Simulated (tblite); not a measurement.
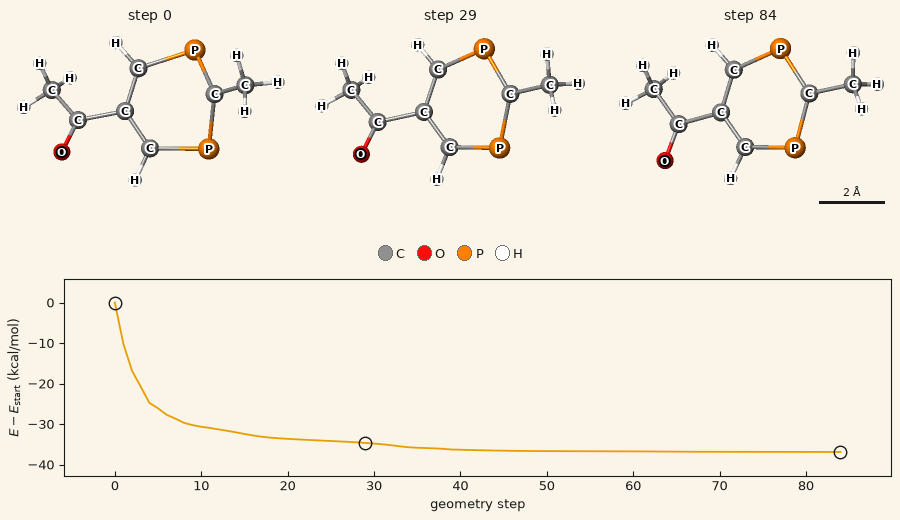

Frames of a relaxation of C7H8OP2, marked on the history of the run. Style: ball-and-stick. Shown at a tilt.

Level of theory: GFN2-xTB geometry optimisation, gas phase in tblite. 

What happens along the run?

Answer. The largest move after the best rigid fit is that of a P atom, 0.98 Å. By element the largest moves are P 0.98 Å, O 0.83 Å, H 0.64 Å, C 0.36 Å. Near-neighbour distances that change, for instance: C–P 1.849 → 1.732 Å, C–P 1.834 → 1.742 Å, C–O 1.238 → 1.210 Å, C–C 1.417 → 1.390 Å. Bond angles that change, for instance: P–C–P 116.1° → 129.1°, C–P–C 97.5° → 104.2°, P–C–C 120.7° → 115.5°. The energy falls by 36.9 kcal/mol in 84 geometry steps. Cost: 0.78 s on 1 thread of Arm Neoverse V1, with other jobs on the host. From step 0 to 29: a P atom moves most (0.71 Å), energy −34.6 kcal/mol. From step 29 to 84: the O atom moves most (0.61 Å), energy −2.22 kcal/mol.

| step | E − E(0), kcal/mol |
| --- | --- |
| 0 | 0.00 |
| 1 | -10.26 |
| 2 | -16.87 |
| 3 | -20.75 |
| 4 | -24.75 |
| 5 | -26.09 |
| 6 | -27.69 |
| 7 | -28.63 |
| 8 | -29.69 |
| 9 | -30.24 |
| 10 | -30.65 |
| 14 | -32.02 |
| 18 | -33.34 |
| 22 | -33.85 |
| 26 | -34.27 |
| 29 | -34.64 |
| 33 | -35.48 |
| 37 | -35.99 |
| 41 | -36.39 |
| 45 | -36.56 |
| 49 | -36.65 |
| 53 | -36.68 |
| 57 | -36.71 |
| 61 | -36.73 |
| 65 | -36.79 |
| 68 | -36.82 |
| 72 | -36.84 |
| 76 | -36.84 |
| 80 | -36.86 |
| 84 | -36.87 |
